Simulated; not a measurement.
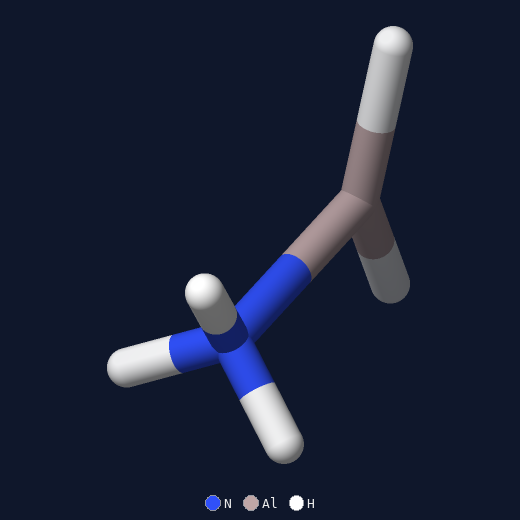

Charge +1, singlet. Computed geometry: PBE0-D4/def2-TZVP optimisation. No frequency run is at hand to confirm it as a minimum. Properties computed with RKS PBE0-D4/def2-TZVPP.

Q: Estimate the HOMO energy (Kohn–Sham orbital).

A: −14.12 eV.

Q: Give the HOMO–LUMO gap at this level.

A: 7.42 eV.

Q: Estimate the dispersion correction.

A: −4.6 kJ/mol.

The PBE0-D4/def2-TZVPP run behind this (7 atoms in its input) took 1.2 s of wall time on 2 threads of Arm Neoverse V2. The host was shared, and the program was a development build.
